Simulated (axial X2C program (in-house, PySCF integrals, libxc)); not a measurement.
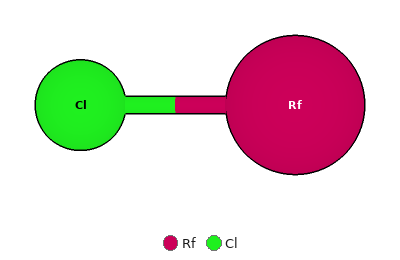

*The molecule at the reference distance of 2.267 Å.*

## RfCl⁺: relativistic diatomic calculation

RfCl⁺, single determinant with Ω = 0. The distance is the PBE0 minimum at charge 1. Computed at this level: expectation values, HF and Kohn-Sham, two-component X2C with atomic mean-field Coulomb and Gaunt terms, Rf dyall-cv3z, Cl dyall-av3z (cores contracted) (axial X2C program (in-house, PySCF integrals, libxc)).

**The input**
```
{"zs": [104, 17], "q": 1, "bas": ["dyall-cv3z", "dyall-av3z"], "r0": 2.56, "levels": ["PBE0", "HF", "TPSSh", "BP86", "PBE"], "nst": 3}
```

The line is the task of a batch: nuclear charges, charge, bases, the levels to run, a first guess of the distance and further settings. This report covers the levels named above. The log is that of the reference distance, started from orbitals converged before.

Hardware: 1 thread of Arm Neoverse V2, 24 GiB of memory available, shared host.

Launched within a batch (the task file carries these settings):
```bash
python <driver script> task.json out
```

**Output**
```
two-component X2C + atomic mean field  PBE0
basis functions 284  fitting functions 1271  grid points 5080
iter        total energy     max residual
   1     -39100.927088725     4.92e-05
   2     -39100.927088725     3.36e-07
converged
one-electron -53569.66442866  Coulomb 14750.30135153  exact exchange -158.56059357  xc functional -488.07644334  nuclear repulsion 412.69753370  atomic mean-field constant -47.62450840
```

**Expectation values by level of theory**

| quantity | PBE0 | HF | TPSSh | BP86 | PBE |
| --- | --- | --- | --- | --- | --- |
| effective field for an electron dipole moment (GV/cm) | – | – | – | – | – |
| field gradient at the first nucleus (a.u.) | −10.3 | −16.0 | −9.80 | −8.81 | −8.82 |
| field gradient at the second nucleus (a.u.) | 0.390 | 0.316 | 0.352 | 0.323 | 0.345 |
| A∥/gI, first nucleus (MHz) | – | – | – | – | – |
| A∥/gI, second nucleus (MHz) | – | – | – | – | – |

Each column comes from one determinant, in a basis with contracted cores. A dash marks a value that vanishes by symmetry, wasn't computed or didn't converge. The spread over the levels shows only part of the uncertainty.

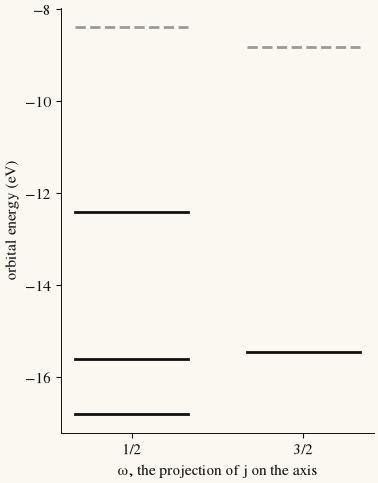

*Orbital energies (PBE0) near the frontier at 2.27 Å, filled (solid) and empty (dashed); the Kramers partners at −ω are degenerate and not drawn.*

The highest filled spinor (1/2; 57 % Rf s, 22 % Rf d) lies at −12.41 eV, the lowest empty one (3/2; 96 % Rf d) at −8.83 eV.

**Summary**

- outcome: converged
- wall time: 5.5 s
- peak memory: 0.58 GiB
